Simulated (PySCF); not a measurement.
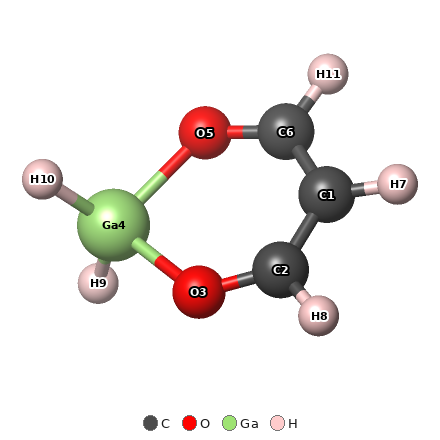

C₃H₅GaO₂, SMILES C1=C[O][GaH2-][O+]=C1, singlet. Vertical core-electron binding energies by ΔSCF (PBE, pcX-2 on the ionised atom, pcseg-1 elsewhere, spin-free X2C; PySCF, at a PBE0-D3(BJ)/def2-SVP geometry (no frequency check)), gas phase, against the vacuum level. One atom of each kind was ionised; within a panel, areas follow the number of like atoms, each panel is scaled alone, Gaussians of 0.6 eV full width. Only the regions named are shown.

Q: Predict the C 1s and O 1s photoelectron lines.

A:
```
level   atoms  binding energy (eV)
 C 1s  C2, C6                292.2
 C 1s      C1                289.8
 O 1s  O3, O5                537.3
```

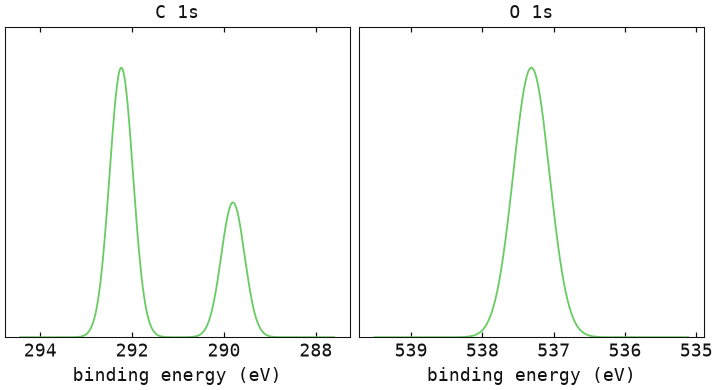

The PySCF run behind this (11 atoms in its input) took 14 s of wall time on one thread of Arm Neoverse V1, with a peak memory of 0.51 GiB. The host was shared, so the time is rough.
